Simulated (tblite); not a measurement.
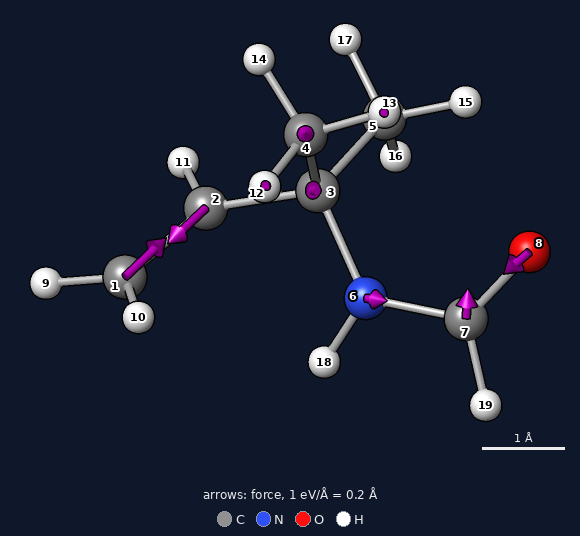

Starting geometry of C$_{6}$H$_{11}$NO (charge +1, multiplicity 2) with the computed forces as purple arrows. A ball-and-stick model, seen at a tilt.

All numbers below come from GFN2-xTB geometry optimisation, gas phase in tblite. 

> What follows when this structure is relaxed?

It isn't relaxed: the largest force vector, on C1, is 4.05 eV/Å. The final displacements have little in common with the starting forces (cosine between the two patterns 0.12). Over 105 geometry steps the energy falls by 63.8 kJ/mol. O8 moves most after the best rigid fit: 0.86 Å. By element the largest moves are O 0.86 Å, H 0.84 Å, C 0.35 Å, N 0.06 Å. Among the contacts that change: C1–C2 1.438 → 1.323 Å, N6–C7 1.374 → 1.325 Å, C4–H13 1.101 → 1.129 Å, C4–H12 1.105 → 1.089 Å. Bond angles that change, for instance: C3–C4–H13 112.4° → 104.8°, C3–C2–H11 119.6° → 112.6°, C2–C3–C4 109.9° → 103.1°. Among other motions, groups turn about C3–N6 by about 30°, C2–C3 by about 30°, C3–C4 by about 25°. The run took 0.72 s on 1 thread of Arm Neoverse V1 (shared host).
